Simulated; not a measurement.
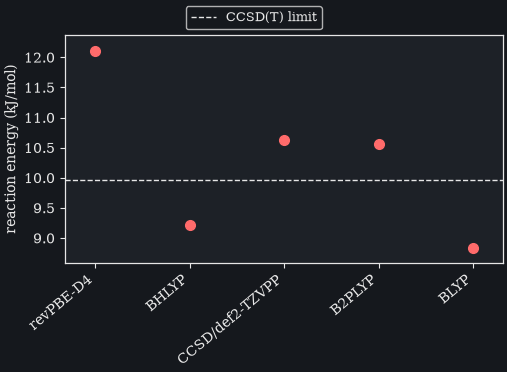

Electronic reaction energy of C₂H₇AlFN (C[N](C)[AlH][F]) + GeNH₄Cl ([NH2][GeH2][Cl]) → CH₆ClGeN (C[NH][GeH2][Cl]) + CH₅AlFN (C[NH][AlH][F]) (SMILES in brackets) at several levels (functionals in def2-TZVPP unless a basis is named), isolated molecules at PBE0-D4 triple-zeta geometries, minima by their frequencies, no zero-point or thermal terms. The line is frozen-core CCSD(T) at the basis limit (MP2 extrapolated from triple and quadruple zeta, plus CCSD(T) less MP2 in a smaller set). B2PLYP holds a correlation term that converges slowly with the basis, so part of the distance to the limit is basis error. No dispersion term is added to BHLYP, B2PLYP and BLYP. The distance of CCSD/def2-TZVPP to the limit includes basis error.

Question: Which level comes closest to the line (CCSD(T) limit), and which misses most?

Answer: Closest B2PLYP (10.6 kJ/mol), against 10.0 kJ/mol; farthest revPBE-D4 (12.1 kJ/mol).

Question: What do zero-point energy and temperature add?

Answer: Zero-point change 1.2 kJ/mol; at 298.15 K and 1 bar the CCSD(T) limit plus thermal terms gives an enthalpy of reaction of 11.7 and a free energy of 9.0 kJ/mol (harmonic PBE0-D4 modes, ideal gas).

Caveats: no scalar relativity up to krypton; outer-core shells are correlated without core-valence functions, which makes the correlated values less sure; one conformer of each flexible molecule.
